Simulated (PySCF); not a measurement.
Run report: Rh, atomic calculation

- system: Rh, configuration 1s2 2s2 2p6 3s2 3p6 3d10 4s2 4p6 4d7 5s2, multiplicity 4.
- method: unrestricted wB97X, aug-cc-pVTZ-DK, spin-free X2C-1e, Gaussian nucleus (PySCF)

### The input
```python
from pyscf import gto, scf, dft, mp, cc
import basis_set_exchange as bse
mol = gto.M(atom="Rh 0 0 0", charge=0, spin=3, symmetry="D2h",
            basis=gto.basis.parse(bse.get_basis("aug-cc-pVTZ-DK", elements=["Rh"], fmt="nwchem")),
            nucmod="G")
mf = dft.UKS(mol, xc="WB97X").sfx2c1e()
mf.irrep_nelec = {'Ag': (9, 8), 'B1g': (2, 2), 'B2g': (2, 1), 'B3g': (2, 1), 'B1u': (3, 3), 'B2u': (3, 3), 'B3u': (3, 3)}
mf.kernel()
```

The script is an equivalent of what the driver set up; the driver started from orbitals of its own, so the log can be shorter than this script's would be, and it computed the properties (radii, ⟨L²⟩, response) afterwards. It held the occupations shell by shell, which the script's counts by irreducible representation don't always enforce.

Hardware: 1 CPU thread, shared host.

### The program's output (extracts)
```
damping factor = 0
level_shift factor = 0
DIIS = <class 'pyscf.scf.diis.CDIIS'>
diis_start_cycle = 1
diis_space = 10
diis_damp = 0
SCF conv_tol = 1e-09
SCF conv_tol_grad = None
number electrons alpha = 24  beta = 21
XC functionals = WB97X
    J.-D. Chai and M. Head-Gordon.,  J. Chem. Phys. 128, 084106 (2008)
cycle= 1 E= -4783.55426034173  delta_E= -0.0124  |g|= 0.0288  |ddm|= 0.332
cycle= 2 E= -4783.55492172429  delta_E= -0.000661  |g|= 0.00833  |ddm|= 0.0684
cycle= 3 E= -4783.55500140457  delta_E= -7.97e-05  |g|= 0.00473  |ddm|= 0.0341
cycle= 4 E= -4783.55501501008  delta_E= -1.36e-05  |g|= 0.00209  |ddm|= 0.0132
cycle= 5 E= -4783.55501923688  delta_E= -4.23e-06  |g|= 0.000174  |ddm|= 0.0126
cycle= 6 E= -4783.55501934063  delta_E= -1.04e-07  |g|= 1.81e-05  |ddm|= 0.00312
cycle= 7 E= -4783.55501934118  delta_E= -5.53e-10  |g|= 2.07e-06  |ddm|= 0.000192
converged SCF energy = -4783.55501934118  <S^2> = 3.7533157  2S+1 = 4.0016575
```

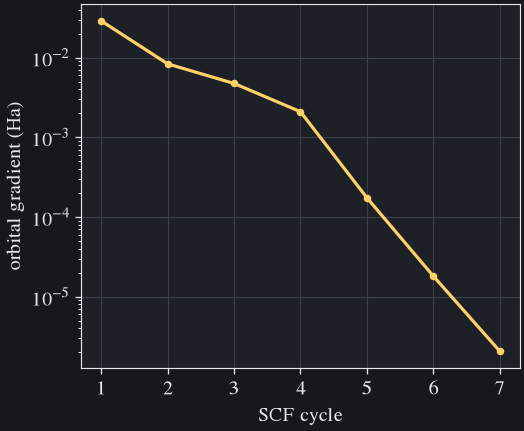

Fig. 1: Convergence: orbital gradient against the SCF cycle. The residual falls at every step. It goes from 0.029 to 2.1×10⁻⁶ in 7 steps.

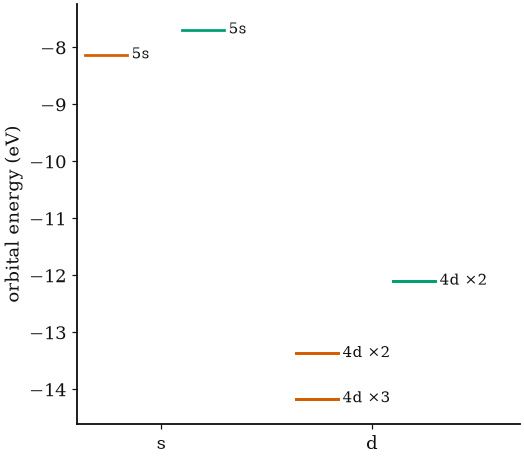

Fig. 2: Orbital energies of the mean field, from the top down to −14.2 eV, by angular momentum, α spin at the left of each column and β at the right; ×n counts the orbitals under one label. The highest filled orbital is 5s β at −7.69 eV, the lowest empty one d β at −2.50 eV.

### Summary

- outcome: converged
- total energy: −4783.5550 hartree
- ⟨S²⟩: 3.753
- ⟨L²⟩: 12.01
- SCF iterations: 7
- CPU time: 11 s (integrals apart)

### Notes

This is not the ground configuration of the species.
